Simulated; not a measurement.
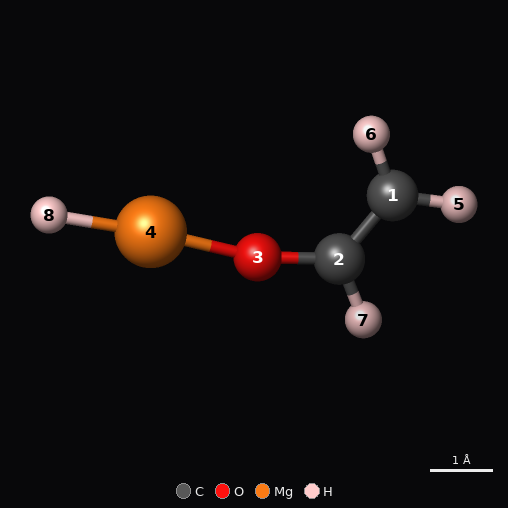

Orthographic view with a scale bar. The computed structure is the end point of a PBE-D4/def2-SVP optimisation. No frequency run is at hand to confirm it as a minimum.

Reconstruct the coordinates (Å) as seen: x to the right, y up, z towards the viewer, origin at the mean of the atomic positions.

```xyz
8
C2H4MgO
C    1.53   0.51  -0.06
C    0.67  -0.51  -0.25
O   -0.65  -0.49  -0.06
Mg  -2.38  -0.08   0.30
H    2.60   0.37  -0.25
H    1.19   1.50   0.29
H    1.06  -1.50  -0.59
H   -4.02   0.20   0.61
```

Run time: a run of the calculation behind this (8 atoms in its input) took 21 s (wall time) on 2 threads of AMD EPYC 7571. The host was shared, so the time is rough. The program was a development build.
